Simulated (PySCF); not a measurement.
# C₇H₁₅N₃P+: NMR shifts at several levels of theory, part 2 of 2

PySCF 2.14.0. Atoms count from 0. Earlier steps stand in the parts before.

## (6) NMR shieldings: KT2/pcSseg-1

What the job is given:

```
{"job": {"kind": "nmr", "xc": "KT2", "basis": "pcSseg-1", "pop": false}, "charge": 1, "multiplicity": 1}
C      3.043653    -0.113974     0.175650
P      1.251522    -0.046309     0.071909
C      0.331660    -1.601950     0.462597
N     -1.076812    -1.312345     0.315124
C     -1.434178    -0.927120    -1.046396
N     -0.914407     0.386579    -1.413117
C     -1.382435     1.378047    -0.449714
N     -1.024649     1.038538     0.924000
C     -1.542249    -0.288023     1.244846
C      0.392930     1.161614     1.178287
C      0.522685     0.394793    -1.569507
H      3.347523    -0.389265     1.197066
H      3.429620    -0.864718    -0.530617
H      3.468916     0.869794    -0.074809
H      0.566306    -1.925979     1.489959
H      0.647558    -2.405057    -0.223468
H     -1.070578    -1.684630    -1.756805
H     -2.530811    -0.897763    -1.120325
H     -0.978407     2.368613    -0.707177
H     -2.478325     1.435278    -0.517421
H     -2.640119    -0.251264     1.197111
H     -1.260376    -0.560602     2.272909
H      0.749022     2.182720     0.963889
H      0.630102     0.937145     2.231295
H      0.845099    -0.335937    -2.329498
H      0.883801     1.387965    -1.883616
```

Level: GIAO KT2/pcSseg-1 NMR shielding, non-relativistic, gas phase.

The log of the run:

```text
coarse grid: 21712 points
cycle   1  E = -791.3662027578  dE =  1.726e+00  |g| = 5.245e-01  |ddm| = 4.774e+00
cycle   2  E = -791.2462793796  dE =  1.199e-01  |g| = 8.471e-01  |ddm| = 2.141e+00
cycle   3  E = -791.4247129513  dE = -1.784e-01  |g| = 2.362e-01  |ddm| = 1.662e+00
cycle   4  E = -791.4377740308  dE = -1.306e-02  |g| = 5.704e-02  |ddm| = 3.894e-01
cycle   5  E = -791.4385155483  dE = -7.415e-04  |g| = 1.573e-02  |ddm| = 8.482e-02
cycle   6  E = -791.4385716430  dE = -5.609e-05  |g| = 6.861e-03  |ddm| = 2.606e-02
cycle   7  E = -791.4385832210  dE = -1.158e-05  |g| = 8.102e-04  |ddm| = 8.303e-03
cycle   8  E = -791.4385833900  dE = -1.691e-07  |g| = 2.330e-04  |ddm| = 1.578e-03
final grid: 203944 points
cycle   9  E = -791.4344556297  dE = -4.201e-04  |g| = 2.559e-02  |ddm| = 1.188e-01
cycle  10  E = -791.4341183755  dE =  3.373e-04  |g| = 4.341e-02  |ddm| = 8.392e-02
cycle  11  E = -791.4345793098  dE = -4.609e-04  |g| = 8.261e-03  |ddm| = 6.990e-02
cycle  12  E = -791.4345964854  dE = -1.718e-05  |g| = 1.509e-03  |ddm| = 1.276e-02
cycle  13  E = -791.4345970542  dE = -5.688e-07  |g| = 1.984e-04  |ddm| = 1.503e-03
cycle  14  E = -791.4345970635  dE = -9.298e-09  |g| = 6.973e-05  |ddm| = 3.322e-04
cycle  15  E = -791.4345970645  dE = -9.859e-10  |g| = 2.530e-05  |ddm| = 9.123e-05
converged SCF energy = -791.4345970645

GIAO shielding tensors (ppm)
atom      isotropic    diamagn.    paramagn.     s11        s22        s33       span
  0 C      177.275     254.585     -77.309    170.062    170.083    191.681     21.619
  1 P      442.230     972.409    -530.179    429.155    429.299    468.238     39.083
  2 C      127.038     253.511    -126.472    111.473    111.646    157.995     46.522
  3 N      189.723     326.950    -137.227    144.839    206.065    218.266     73.427
  4 C      106.679     253.095    -146.416     93.710    106.080    120.247     26.536
  5 N      189.649     326.965    -137.316    144.798    206.029    218.120     73.322
  6 C      106.652     253.089    -146.437     93.681    106.057    120.219     26.538
  7 N      189.654     326.962    -137.309    144.788    206.045    218.129     73.341
  8 C      106.655     253.099    -146.444     93.684    106.054    120.228     26.544
  9 C      126.980     253.501    -126.521    111.431    111.554    157.955     46.524
 10 C      126.978     253.494    -126.515    111.418    111.563    157.954     46.535
 11 H       29.872      28.487       1.385     25.045     27.249     37.321     12.276
 12 H       29.872      28.485       1.387     25.044     27.248     37.323     12.278
 13 H       29.871      28.482       1.389     25.042     27.246     37.325     12.283
 14 H       26.536      31.281      -4.745     22.907     26.226     30.474      7.566
 15 H       26.535      31.277      -4.742     22.903     26.225     30.478      7.574
 16 H       26.598      31.044      -4.446     23.341     25.713     30.740      7.399
 17 H       26.354      30.055      -3.701     22.882     25.442     30.737      7.856
 18 H       26.598      31.047      -4.449     23.344     25.715     30.735      7.391
 19 H       26.353      30.051      -3.699     22.880     25.441     30.738      7.858
 20 H       26.353      30.056      -3.703     22.881     25.441     30.737      7.856
 21 H       26.598      31.047      -4.449     23.342     25.714     30.738      7.395
 22 H       26.533      31.275      -4.742     22.905     26.222     30.472      7.568
 23 H       26.534      31.277      -4.743     22.903     26.224     30.475      7.572
 24 H       26.534      31.274      -4.740     22.905     26.223     30.475      7.570
 25 H       26.532      31.273      -4.741     22.904     26.222     30.472      7.569
```

Wall time 33 s (8 threads of Intel Xeon Platinum 8488C (Sapphire Rapids), shared host).

This run: δ C4 76.6, C2 56.2, C0 5.9, P1 -116.8, H17 4.83, H14 4.64 ppm (means over like atoms).

## (7) NMR shieldings: HF/pcSseg-1

Settings changed since step 6:

```diff
@@ -1,2 +1,2 @@
-{"job": {"kind": "nmr", "xc": "KT2", "basis": "pcSseg-1", "pop": false}, "charge": 1, "multiplicity": 1}
+{"job": {"kind": "nmr", "xc": "HF", "basis": "pcSseg-1", "pop": false}, "charge": 1, "multiplicity": 1}
 C      3.043653    -0.113974     0.175650
```

With the program's defaults for keys left out, this is: GIAO HF/pcSseg-1 NMR shielding, non-relativistic, gas phase.

The log of the run:

```text
final grid: 203944 points
cycle   1  E = -777.3459783020  dE =  3.605e+00  |g| = 7.980e-01  |ddm| = 4.657e+00
cycle   2  E = -777.5163587570  dE = -1.704e-01  |g| = 3.692e-01  |ddm| = 1.172e+00
cycle   3  E = -777.5474214092  dE = -3.106e-02  |g| = 9.061e-02  |ddm| = 5.356e-01
cycle   4  E = -777.5502626828  dE = -2.841e-03  |g| = 2.147e-02  |ddm| = 1.580e-01
cycle   5  E = -777.5503843513  dE = -1.217e-04  |g| = 5.252e-03  |ddm| = 2.302e-02
cycle   6  E = -777.5503974056  dE = -1.305e-05  |g| = 1.804e-03  |ddm| = 1.196e-02
cycle   7  E = -777.5503991410  dE = -1.735e-06  |g| = 5.294e-04  |ddm| = 4.621e-03
cycle   8  E = -777.5503993016  dE = -1.606e-07  |g| = 1.612e-04  |ddm| = 1.535e-03
cycle   9  E = -777.5503993149  dE = -1.328e-08  |g| = 3.345e-05  |ddm| = 4.566e-04
cycle  10  E = -777.5503993155  dE = -5.996e-10  |g| = 1.164e-05  |ddm| = 8.805e-05
converged SCF energy = -777.5503993155

GIAO shielding tensors (ppm)
atom      isotropic    diamagn.    paramagn.     s11        s22        s33       span
  0 C      189.303     252.566     -63.263    184.875    184.893    198.141     13.266
  1 P      425.593     967.763    -542.170    415.427    415.594    445.758     30.331
  2 C      147.169     248.753    -101.584    131.634    136.085    173.788     42.154
  3 N      226.185     326.529    -100.344    193.370    230.525    254.659     61.289
  4 C      125.196     242.251    -117.054    114.604    126.587    134.399     19.795
  5 N      226.129     326.533    -100.403    193.354    230.483    254.550     61.196
  6 C      125.172     242.256    -117.084    114.585    126.557    134.374     19.789
  7 N      226.127     326.534    -100.407    193.348    230.477    254.555     61.207
  8 C      125.174     242.255    -117.082    114.585    126.559    134.377     19.791
  9 C      147.115     248.741    -101.626    131.589    136.010    173.747     42.157
 10 C      147.122     248.741    -101.619    131.586    136.021    173.757     42.171
 11 H       30.159      28.136       2.023     24.519     27.345     38.614     14.095
 12 H       30.159      28.134       2.025     24.518     27.344     38.615     14.097
 13 H       30.158      28.132       2.027     24.517     27.341     38.617     14.101
 14 H       27.967      30.905      -2.937     23.638     26.320     33.944     10.306
 15 H       27.966      30.900      -2.935     23.633     26.317     33.947     10.314
 16 H       27.933      30.153      -2.220     23.856     26.018     33.926     10.070
 17 H       27.570      30.021      -2.451     23.012     25.585     34.113     11.102
 18 H       27.934      30.158      -2.223     23.861     26.021     33.921     10.060
 19 H       27.568      30.019      -2.451     23.008     25.583     34.113     11.105
 20 H       27.569      30.021      -2.452     23.011     25.584     34.112     11.101
 21 H       27.934      30.156      -2.222     23.858     26.019     33.924     10.066
 22 H       27.965      30.900      -2.935     23.636     26.315     33.943     10.308
 23 H       27.965      30.899      -2.934     23.634     26.316     33.944     10.310
 24 H       27.965      30.898      -2.933     23.636     26.315     33.945     10.309
 25 H       27.964      30.897      -2.933     23.634     26.314     33.943     10.309
```

Wall time 23 s (8 threads of Intel Xeon Platinum 8488C (Sapphire Rapids), shared host).

In short: δ C4 65.7, C2 43.7, C0 1.5, P1 -69.4, H17 4.12, H16 3.75 ppm (means over like atoms).

## (8) Run by run: NMR shifts

Shifts (ppm) of some atoms, chosen among heavy atoms and hydrogens apart, means over like atoms, with basis size and wall time:

```csv
run,C4,C2,C0,H14,H16,P1,N3,functions,time
PBE0/pcSseg-1,74.0,53.1,4.3,4.33,4.28,-106.4,61.7,269,46 s
PBE/pcSseg-1,76.9,56.9,5.4,4.57,4.49,-116.9,73.6,269,34 s
wB97X-D/pcSseg-1,73.5,52.1,3.8,4.19,4.17,-101.1,56.4,269,58 s
KT2/pcSseg-1,76.6,56.2,5.9,4.64,4.58,-116.8,74.6,269,33 s
HF/pcSseg-1,65.7,43.7,1.5,3.72,3.75,-69.4,39.6,269,23 s
```

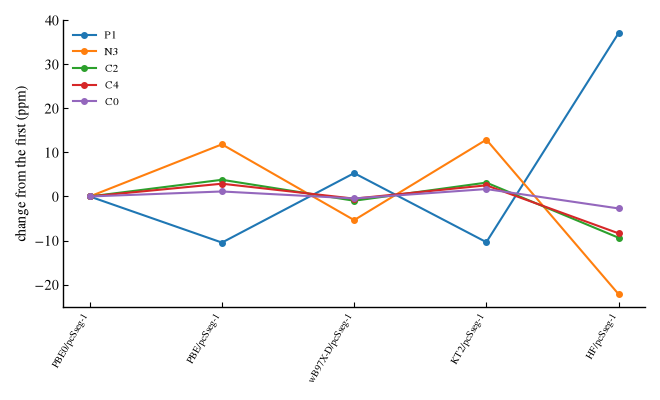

How five of the tabulated atoms move from run to run.

## (9) Outcome

This closing draws on all 2 parts.

| quantity | value |
| --- | --- |
| point group | C3v |
| rotational constants (main isotopes) | 1.63, 1.01, 1.01 GHz |
| 13C shifts against TMS (PBE0/pcSseg-1, means over atoms taken as alike) | 74.0, 53.1, 4.3 ppm |
| 1H shifts against TMS (PBE0/pcSseg-1, means over atoms taken as alike) | 4.53, 4.33, 4.28, 1.37 ppm |
| 31P shifts against H3PO4 (PBE0/pcSseg-1) | -106.4 ppm |
| 15N shifts against NH3 (PBE0/pcSseg-1, means over atoms taken as alike) | 61.7 ppm |
| range of the shift of P1 | -116.9 to -69.4 ppm |

In words: Single values in the summary come from the first sound run of each kind (PBE0/pcSseg-1), which need not be the best level. Relaxing lowered the energy by 0.034 eV in 3 steps; the close pair that moved most is C0–P1, from 1.813 to 1.796 Å. At PBE0/pcSseg-1: The widest tensor belongs to N3, N5, N7: span 71 ppm, with a paramagnetic part of -123 ppm. In ppm, P1 moves most: its shift spreads over 47.5 ppm, from -116.9 (PBE/pcSseg-1) to -69.4 (HF/pcSseg-1). Most of that comes from the computed reference, not from the atom's own shielding.
